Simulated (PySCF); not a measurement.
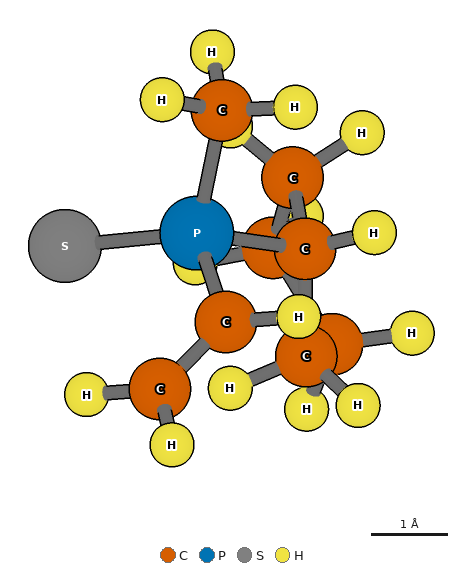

C8H15PS, before the relaxation. Style: ball-and-stick. Shown from a free direction.

The start comes from GFN2-xTB. Its atoms were then displaced at random by about 0.01 Å.

These are results of PBE0-D3(BJ)/def2-SVP geometry optimisation, gas phase (PySCF 2.14.0, density-fitted response routines), not measurements.

```xyz
25

C    -3.0882    1.2739   -0.3753
C    -2.3056    0.3278   -0.7773
P    -1.1734   -0.4522    0.3933
C    -1.5230   -2.2353    0.2233
S    -1.2411    0.2123    2.2061
C     0.4861   -0.2746   -0.4520
C     0.8419    1.2067   -0.6126
C     2.3323    1.3050   -0.2783
C     2.4559    0.3039    0.8877
C     1.6038   -0.8920    0.4271
H    -3.8162    1.7838   -1.0313
H    -3.0838    1.6326    0.6551
H    -2.3093   -0.0274   -1.8017
H    -2.5744   -2.3931    0.6336
H    -1.5224   -2.5629   -0.8136
H    -0.8484   -2.8026    0.8257
H     0.4257   -0.7698   -1.4215
H     0.5886    1.5894   -1.6031
H     0.2576    1.7832    0.1191
H     2.5920    2.3133    0.0162
H     2.9028    0.9835   -1.1368
H     2.0424    0.7045    1.7695
H     3.4985    0.0270    1.0396
H     1.1928   -1.4214    1.2720
H     2.2179   -1.6034   -0.1656
```

What does the optimiser find from here?

Answer. The atom that moves furthest after the best rigid fit is H23 (0.078 Å). By element the largest moves are H 0.078 Å, C 0.049 Å, P 0.032 Å, S 0.016 Å. Among the contacts that change: C9–H22 1.053 → 1.102 Å, C4–H14 1.140 → 1.099 Å, C1–C2 1.292 → 1.333 Å, P3–C6 1.871 → 1.838 Å. Among the angles between lasting bonds that change: H11–C1–H12 114.3° → 118.6°, H20–C8–H21 111.5° → 107.4°, C8–C9–H23 110.3° → 113.9°. Over 10 geometry steps the energy falls by 25.8 kJ/mol.

Final geometry:

```xyz
25

C    -3.1169    1.3139   -0.3734
C    -2.3176    0.3250   -0.7725
P    -1.1586   -0.4715    0.3731
C    -1.5500   -2.2448    0.2338
S    -1.2258    0.2154    2.2041
C     0.4769   -0.2775   -0.4422
C     0.8336    1.2146   -0.6167
C     2.3176    1.2990   -0.2665
C     2.4482    0.3009    0.8779
C     1.6145   -0.8939    0.4126
H    -3.8137    1.8046   -1.0594
H    -3.0825    1.6510    0.6697
H    -2.3259   -0.0379   -1.8081
H    -2.5403   -2.4099    0.6798
H    -1.5505   -2.5742   -0.8162
H    -0.8066   -2.8189    0.8041
H     0.4002   -0.7849   -1.4186
H     0.5892    1.5886   -1.6214
H     0.2581    1.8151    0.1085
H     2.6352    2.3184    0.0004
H     2.9332    0.9761   -1.1244
H     1.9898    0.7235    1.7865
H     3.4877    0.0305    1.1171
H     1.2391   -1.4811    1.2650
H     2.2176   -1.5700   -0.2137
```

After the run, drawn alike:

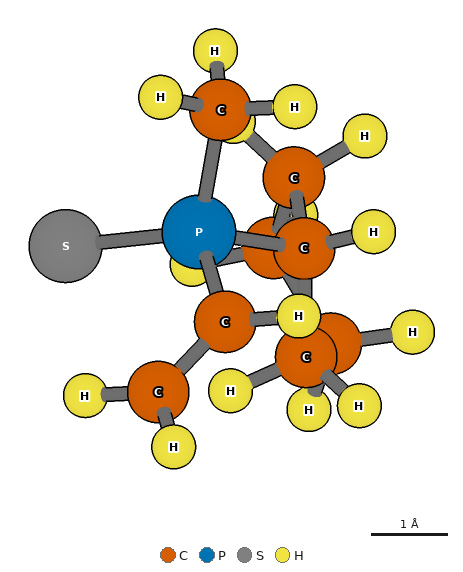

Time and hardware: the PBE0-D3(BJ)/def2-SVP geometry optimisation behind this (25 atoms in its input) took 6.8 min (wall time) on one thread of Arm Neoverse V1, with a peak memory of 1 GiB. The host was shared with other jobs.
